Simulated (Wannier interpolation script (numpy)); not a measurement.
# Spin Hall effect in a 1T TaSe₂ monolayer

A single layer of TaSe₂ in the 1T form, a = 3.506 Å in the plane, relaxed without spin–orbit coupling. PBE with spin–orbit coupling in Quantum ESPRESSO, Wannier interpolation from 5 × 5 × 1 to 170 × 170 × 1 k-points, with Fermi occupations at 100 K. The spin points along the normal z, the current along x and the field along y; exchanging x and y turns the sign.

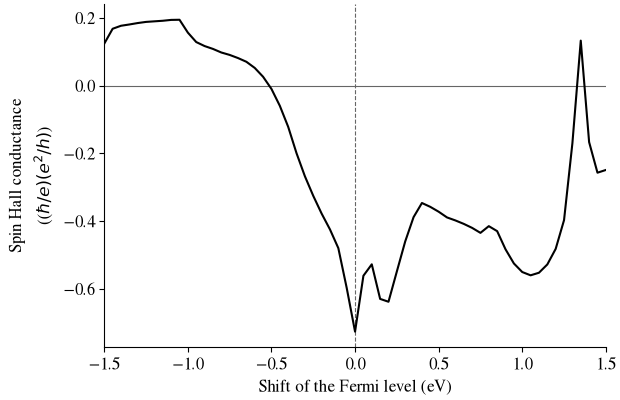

At the Fermi level the spin Hall conductance is −0.73 (ħ/e)(e²/h), and between −0.73 and −0.48 within 0.1 eV to either side. The curve lies farthest from zero at 0.00 eV, with −0.73 (ħ/e)(e²/h). The horizontal axis shifts the Fermi level through fixed bands, a rough stand-in for doping or alloying. Impurity scattering (skew scattering, side jump) isn't included.

Unless a measurement is named, the values are calculated.

Wall times in the study that this comes from, which may hold more runs than are used here (PBE, spin-orbit, TaSe2, 3 atoms, cutoff 993.2 eV), on shared hosts:

| program | run | k-mesh | hardware | wall time |
| --- | --- | --- | --- | --- |
| Quantum ESPRESSO's pw.x | SCF | 7×7×1 | 4 MPI ranks of Arm Neoverse V2 | 57 s |
| Quantum ESPRESSO's pw.x | states at fixed density | 5×5×1 | 4 MPI ranks of Arm Neoverse V2 | 8.9 min |
| Wannier interpolation script | sums over meshes up to 170×170×1 | 5×5×1 | 4 threads of Arm Neoverse V2 | 4 s |

Each time is that of one step. Some steps read the files of earlier runs, which need not all be listed here.
